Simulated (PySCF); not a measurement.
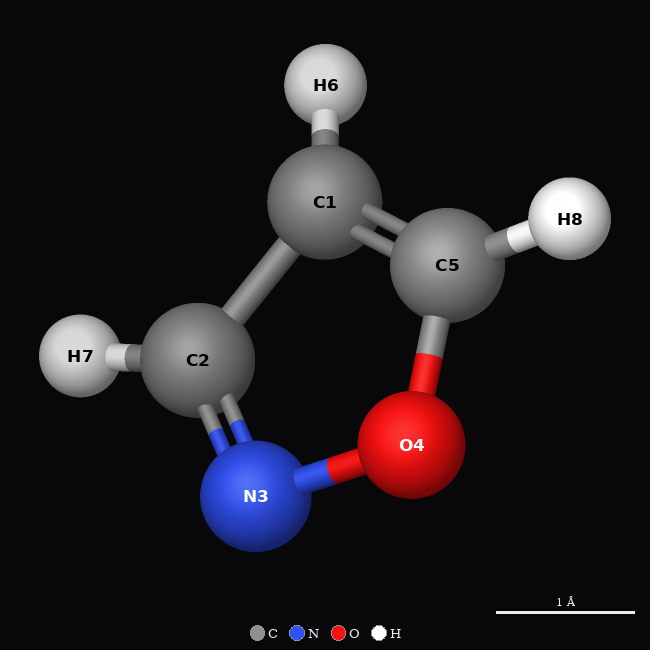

The view is orthographic, and the bar gives the scale. Geometry: a frame of a GFN2-xTB molecular-dynamics simulation, not a minimum.

Write Cartesian coordinates in Å in the frame of the picture: x to the right, y up, z towards the viewer, origin at the mean of the atomic positions.

```xyz
8
C3H3NO
C   -0.01   0.74  -0.32
C   -0.94  -0.41  -0.45
N   -0.51  -1.40   0.21
O    0.62  -1.03   0.84
C    0.88   0.28   0.57
H   -0.01   1.59  -0.93
H   -1.79  -0.38  -1.02
H    1.76   0.62   1.11
```

The PBE0/pcSseg-1 NMR shielding run behind this (8 atoms in its input) needed 7.8 s (wall time) on one thread of Arm Neoverse N1, with a peak memory of 0.48 GiB. The host was shared, so the time is rough.
